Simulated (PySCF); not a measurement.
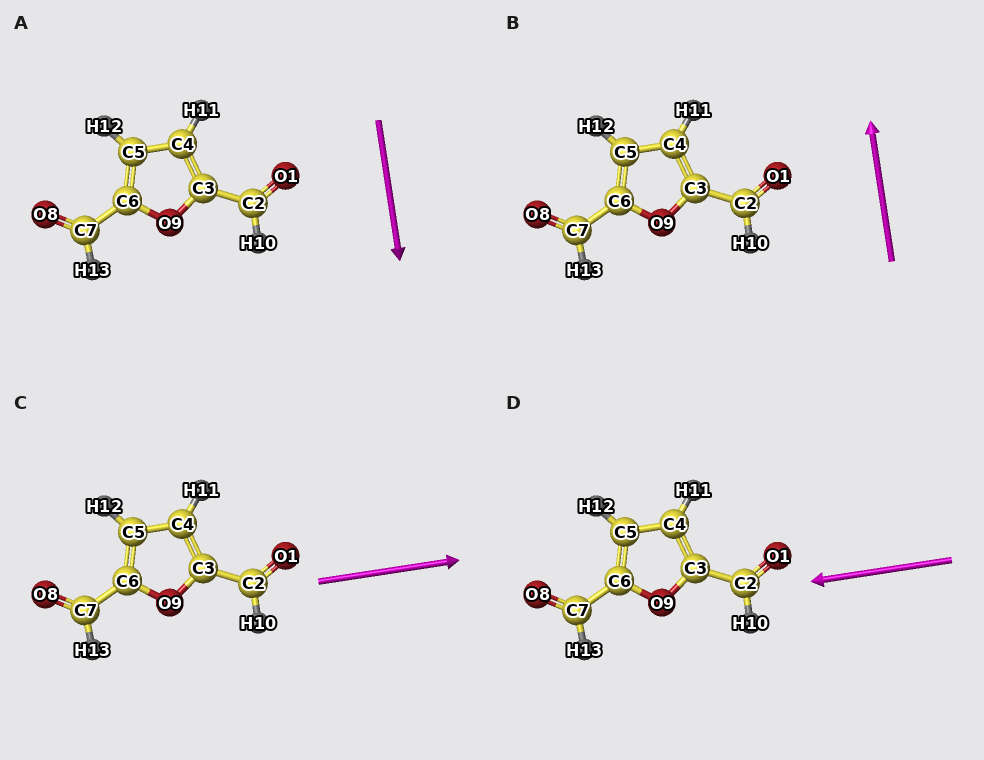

The same molecule four times, each with an arrow. Computed geometry: PBE0-D3(BJ)/def2-SVP optimisation. No frequency run is at hand to confirm it as a minimum. Properties computed with PBE0/def2-SVPD in acetone (IEF-PCM) (PySCF 2.14.0).

Which arrow points along the dipole moment, from the negative to the positive end?

A. The dipole moment is 0.65 D; it points from the side of H11, H12 to the side of H10, H13 (the outermost atoms at the two ends).

The TDDFT PBE0/def2-SVPD run behind this (13 atoms in its input) took 60 s (wall time) on one thread of Arm Neoverse N1, with a peak memory of 0.97 GiB. The host was shared, so the time is rough.
